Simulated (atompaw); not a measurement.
**Arsenic: generating and testing a PAW (atompaw) potential**

Aim: build the potential from the settings below, then test how well it stands in for the atom: scattering, ghost states and the plane-wave cutoff that it needs.

Method: atompaw 4.2.0.5, LDA (PW92), scalar-relativistic.

## Step 1: Starting point

The settings as typed:

```
element                 : arsenic (As, Z = 33)
type                    : PAW
frozen core             : [Ne]
valence charge          : 23
reference configuration : 3s2 3p6 3d10 4s1 4p4
partial waves           : 3s (bound): rc 0.85 bohr; 4s (bound): rc 0.90 bohr; 3p (bound): rc 0.65 bohr; 4p (bound): rc 1.35 bohr; 3d (bound): rc 1.35 bohr; 3d channel at -2.6 Ry: rc 1.35 bohr
local potential         : bessel scheme, radius 0.95 bohr
core correction         : smooth core density matched at 1.35 bohr
augmentation charge     : sinc compensation charge, radius 1.10 bohr; PAW radius 1.35 bohr; waves and projectors: custom rrkj vanderbiltortho
```

The nodes and maxima of the atom's own shells, from an earlier all-electron run, set the scale for the radii.

All-electron outer shells of the reference configuration (LDA (PW92), scalar-relativistic, ld1.x):

```csv
shell,level (eV),outermost node (bohr),outermost maximum (bohr)
2s,-1485.99,0.06,0.17
2p,-1304.62,–,0.14
3s,-191.18,0.25,0.52
3p,-135.09,0.22,0.52
3d,-42.53,–,0.47
4s,-15.58,0.73,1.59
4p,-5.97,0.78,1.95
```

## Step 2: Generating the potential

As.input reads:

```
As 33
LDA-PW scalarrelativistic loggrid 1500 logderivrange -16 5 526
4 4 3 0 0 0
4 0 1
4 1 4
0 0 0
c
c
v
v
c
v
v
v
2
1.35 1.10 0.95 1.35
n
n
y
-2.6
n
custom rrkj vanderbiltortho sinc
bessel
0.85
0.90
0.65
1.35
1.35
1.35
PWSCFOUT
UPFDX 0.0125d0 UPFXMIN -7.d0 UPFZMESH 33.d0
END
```

On the command line:

```
$ atompaw < As.input > As.log
```

What the program wrote to the file As (summary file):

```text
 Completed calculations for As (AE)

 Exchange-correlation type: LDA, Perdew-Wang correlation

 Radial integration grid is logarithmic 
 r0 =   2.5579037E-04 h =   8.4410822E-03   n =      1500 rmax =   8.0000000E+01

 Scalar relativistic calculation

 AEatom converged in  43 iterations
   nz     =  33.00
   delta  =       4.747391081995E-16

 All Electron Orbital energies:         
  n  l      occupancy      energy
  1  0      2.0000000E+00 -8.5996906E+02
  2  0      2.0000000E+00 -1.0921787E+02
  3  0      2.0000000E+00 -1.4051326E+01
  4  0      1.0000000E+00 -1.1454137E+00
  2  1      6.0000000E+00 -9.5887464E+01
  3  1      6.0000000E+00 -9.9286390E+00
  4  1      4.0000000E+00 -4.3909738E-01
  3  2      1.0000000E+01 -3.1257334E+00

 Total energy
   Total                    :    -4514.80979176714845

 ---
 Completed calculations for As (SC)

 Exchange-correlation type: LDA, Perdew-Wang correlation

 Radial integration grid is logarithmic 
 r0 =   2.5579037E-04 h =   8.4410822E-03   n =      1500 rmax =   8.0000000E+01

 Scalar relativistic calculation

 SCatom converged in   3 iterations
   nz     =  33.00
   delta  =       2.210823841956E-17

 Valence Electron Orbital energies:         
  n  l      occupancy      energy
   3  0      2.0000000E+00 -1.4051326E+01
   4  0      1.0000000E+00 -1.1454137E+00
   3  1      6.0000000E+00 -9.9286390E+00
   4  1      4.0000000E+00 -4.3909738E-01
   3  2      1.0000000E+01 -3.1257334E+00

 Total energy
   Total                    :    -4514.80979176986239
   Valence                  :     -764.35294481449739

 PAW parameters: 
       lmax =            2
         rc =    1.3563517799632347     
        irc =         1017
   rc_shape =    1.1075720284830379     
    rc_vloc =   0.95141291745681489     
    rc_core =    1.3563517799632347     
   Vloc: truncated form - Vps(r)=A.sin(qr)/r for r<rc
   Projector type: RRKJ pseudization + Vanderbilt ortho.
   Sinc^2 compensation charge shape zeroed at   1.1076E+00

 Number of basis functions     6
 No.   n  nodes  l      Energy         Cp coeff         Occ
  1    3    2    0   -0.1405133E+02 -0.1190893E+00  0.2000000E+01
  2    4    3    0   -0.1145414E+01 -0.4370932E+01  0.1000000E+01
  3    3    1    1   -0.9928639E+01 -0.9014842E-01  0.6000000E+01
  4    4    2    1   -0.4390974E+00  0.4021611E+01  0.4000000E+01
  5    3    0    2   -0.3125733E+01 -0.1944446E+02  0.1000000E+02
  6  999    1    2   -0.2600000E+01 -0.1226576E+00  0.0000000E+00

 Eigenvalues of overlap operator (in the basis of projectors):
    1        1.01288712E-01
    2        1.98620527E-01
    3        4.98249425E-01
    4        4.33224592E+01
    5        3.17857543E+02
    6        3.79101477E+02

 Orbital leakage outside PAW augmentation regions
   orb  is_core?  %out_of_sphere
   1 0    T           0.00
   2 0    T           0.00
   3 0    F           0.53
   4 0    F          78.87
   2 1    T           0.00
   3 1    F           1.09
   4 1    F          90.17
   3 2    F           4.79

 Summary of PAW energies
   Total valence energy     :   -764.35294192446770
   Smooth energy            :    216.14894921511268
   One center               :   -980.50189113958038
   Smooth kinetic           :    172.02506478195789
   Vloc energy              :     29.13206120125597
   Smooth exch-corr         :    -32.91481748787450
   One-center xc            :   -127.97605800791274
```

It took 8.6 s on 1 thread, shared host.

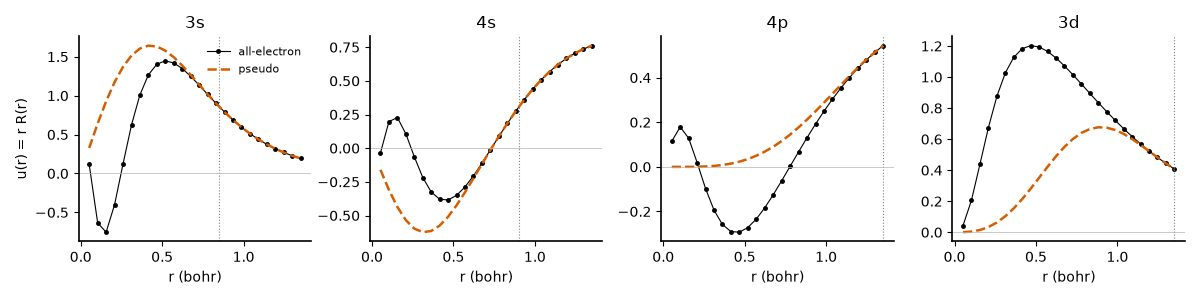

Bound waves of the atom and their pseudo partners (3s, 4s, 4p, 3d), with the matching radii dotted. The curves join 26 sampled radii, too few to resolve the innermost nodes.

## Step 3: Logarithmic derivatives

Taken from the files of the generation run. The phase is arctan(r·u′/u) with u = r·R, unwrapped, with energies in Ry. A pole is an energy at which the radial function vanishes at the test radius. The pseudo phase is shifted by a multiple of π to meet the all-electron one at the reference energy. Levels narrower than the energy grid can be missing from the poles. The last column is the largest difference on the grid between −1 and +1 Ry.

| channel | radius (bohr) | reference (Ry) | poles AE | poles PS | window around the reference with phases within 0.05 rad (Ry) | largest difference near zero (rad) |
| --- | --- | --- | --- | --- | --- | --- |
| s | 1.36 | -1.15 | -13.81 | -13.81 | the whole range | 0.000 |
| p | 1.36 | -0.44 | -9.57 | -9.58 | below 2.9 | 0.003 |
| d | 1.36 | -3.13 | -2.46 | -2.46 | below 4.2 | 0.002 |

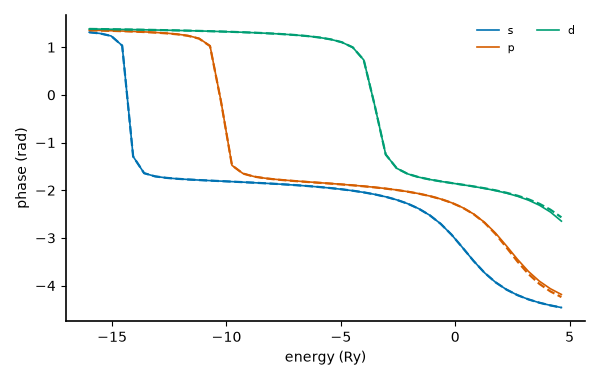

All-electron (solid) and pseudo (dashed) phases against energy.

## Step 4: Cutoff and ghost test in a Bessel basis

A separate test, outside the generator: the pseudo-atom's Hamiltonian at the reference potential is diagonalised in spherical Bessel functions j_l(qr) that vanish at 20 bohr, with q² up to the cutoff.

All-electron valence levels (Ry): 3s -14.0513, 4s -1.1454, 3p -9.9286, 4p -0.4391, 3d -3.1257. The lowest levels of each channel (Ry) by cutoff; the last column sums, over occupied levels, occupation times the distance from the level at 400 Ry. A positive value at high cutoff is not a bound level.

```csv
cutoff (Ry),s #1,s #2,p #1,p #2,d #1,f #1,Σ f·Δε (mRy)
8,-9.4732,-0.5276,-0.4236,0.0284,-0.0044,0.1143,98076.7
15,-11.9290,-0.7882,-0.4315,0.0281,-1.1152,0.1143,81718.4
25,-13.3420,-0.9820,-0.4380,0.0278,-2.5315,0.1143,64470.1
40,-13.9184,-1.0865,-3.6438,-0.4387,-3.0765,0.1143,38524.7
55,-14.0242,-1.1184,-7.8106,-0.4390,-3.1237,0.1143,12808.4
90,-14.0504,-1.1422,-9.6042,-0.4391,-3.1255,0.1143,1951.5
120,-14.0506,-1.1452,-9.8630,-0.4391,-3.1257,0.1143,393.7
180,-14.0511,-1.1454,-9.9253,-0.4391,-3.1257,0.1143,17.6
200,-14.0512,-1.1454,-9.9271,-0.4391,-3.1258,0.1143,6.7
260,-14.0512,-1.1454,-9.9275,-0.4391,-3.1258,0.1143,4.3
400,-14.0512,-1.1454,-9.9282,-0.4391,-3.1258,0.1143,0.0
```

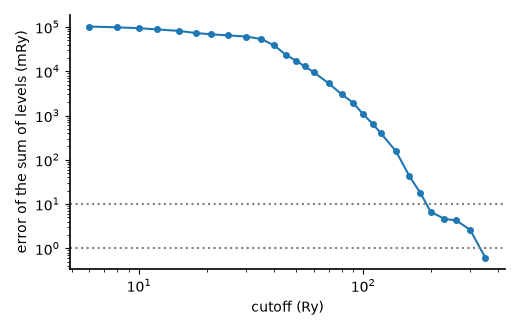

Occupation-weighted error of the valence levels against the cutoff; the dotted lines mark 10 and 1 mRy.

The sum stays within 10 mRy from 200 Ry and within 1 mRy only somewhere over 300 Ry. The sum leaves out empty levels, which can need more. Ghost test: no level below the all-electron spectrum of its channel (s, p, d, f tested).

## Step 5: Outcome

| quantity | value |
| --- | --- |
| cutoffs for 10 and 1 mRy, occupied levels | 200 Ry and over 300 Ry |
| bound ghosts | none found |
| largest phase difference near zero energy, channels read | 0.003 rad |
| lowest eigenvalue of the overlap (Bessel basis) | 0.171 (s) |
| share of valence orbitals outside the PAW sphere | 3s 1 %, 4s 79 %, 3p 1 %, 4p 90 %, 3d 5 % |
| UPF file | written |

What this shows: It counts as very hard, with 200 Ry needed at the looser tolerance. The tighter tolerance needs over 300 Ry, and converged work needs a cutoff nearer that. The slowest occupied level is 3p: taken alone it needs 230 Ry to come within 1 mRy, against 110 Ry for 4s. No bound ghost shows below the valence levels. Near zero energy the phases of the channels with partial waves agree within 0.003 rad. These are tests on the free atom; a crystal test is still owed.
